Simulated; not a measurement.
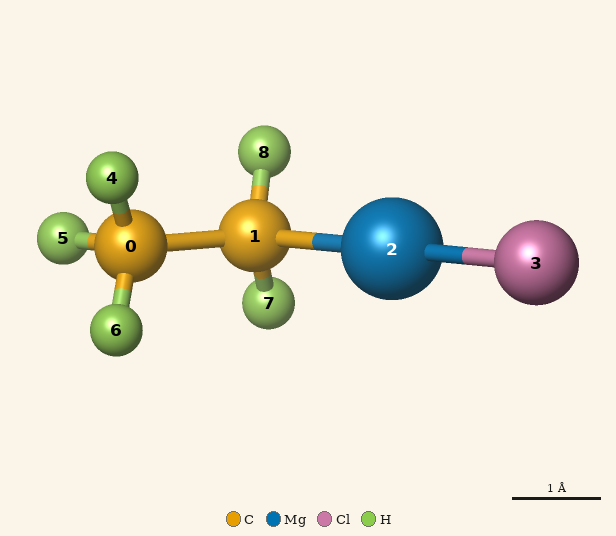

Starting geometry of the run. Atoms are numbered from 0, in the order of the input.

Input file:

```yaml
crystal:
  periodic: [false, false, false]
  atoms:
    - {symbol: C, position_ang: [-0.560490, 1.033830, 0.289158]}
    - {symbol: C, position_ang: [0.204645, -0.258870, 0.578314]}
    - {symbol: Mg, position_ang: [0.724786, -1.415349, -1.077286]}
    - {symbol: Cl, position_ang: [1.271639, -2.627851, -2.823857]}
    - {symbol: H, position_ang: [-1.511082, 0.845127, -0.218395]}
    - {symbol: H, position_ang: [-0.797855, 1.587848, 1.204889]}
    - {symbol: H, position_ang: [0.008218, 1.714941, -0.350776]}
    - {symbol: H, position_ang: [1.127664, -0.031534, 1.125393]}
    - {symbol: H, position_ang: [-0.379024, -0.894241, 1.255462]}
basis:
  gaussian: {orbitals: def2-SVP}
hamiltonian: {xc: {name: revPBE}, dispersion: d4}
md: {timestep: 0.5 fs, n_steps: 30, ensemble: nvt_nose_hoover, temperature: 1500, initial_velocities: maxwell_boltzmann, seed: 721}
```

It was started with:

```sh
dft run in.yaml --threads 4 --pin off --events-out ev --progress --plain --max-ram 10444MiB
```

Result (its end):

```
mean field -20112.44990567 eV, -739.1189013252 hartree, gradient 2.1e-5 eV, S^2 0.000000; 1 other end points of the search recorded, 0 dependent functions left out
the calculation of the forces begins
reference -20112.44996136 eV, -739.1189033718 hartree; 23, 23 occupied and 66, 66 virtual orbitals, 980 factors
md step    30: t =    15.00 fs  T =   972.8 K  F+E_penalty+E_count = -20112.87173320 eV  E_kin = 0.880220 eV  conserved = -20111.99767855 eV  (28 SCF iters, 29 dispersion substeps)
Total energy: -20112.87178889 eV, -739.1344052475 hartree
Atom 0 at    -0.580657     1.138574     0.286103 Å, force    -0.707325     0.380613     0.982101 eV/Å
Atom 1 at     0.208679    -0.146599     0.662210 Å, force    -1.915104    -1.218250    -1.083292 eV/Å
Atom 2 at     0.708781    -1.514922    -0.980814 Å, force     0.161227     0.171824    -0.362445 eV/Å
Atom 3 at     1.305816    -2.641724    -2.927499 Å, force    -0.244187     0.361529     0.762430 eV/Å
Atom 4 at    -1.670265     0.923682     0.212481 Å, force     0.029818    -0.546600    -0.447932 eV/Å
Atom 5 at    -0.700114     1.889368     1.131156 Å, force     0.874625    -0.177900    -0.463975 eV/Å
Atom 6 at    -0.346883     1.672163    -0.667325 Å, force     0.395481    -0.109629     0.376360 eV/Å
Atom 7 at     0.987827    -0.169804     1.384494 Å, force     1.927991     1.127559     0.713181 eV/Å
Atom 8 at    -0.446460    -0.790359     1.311280 Å, force    -0.522526     0.010853    -0.476429 eV/Å
Dipole moment:    -0.193354     0.138589     0.510563 e Å
```

The run converged.

Time and hardware: the run behind this (9 atoms in its input) needed 23 s on 4 threads of Arm Neoverse V2. The host was shared with other jobs. The program was a development build.
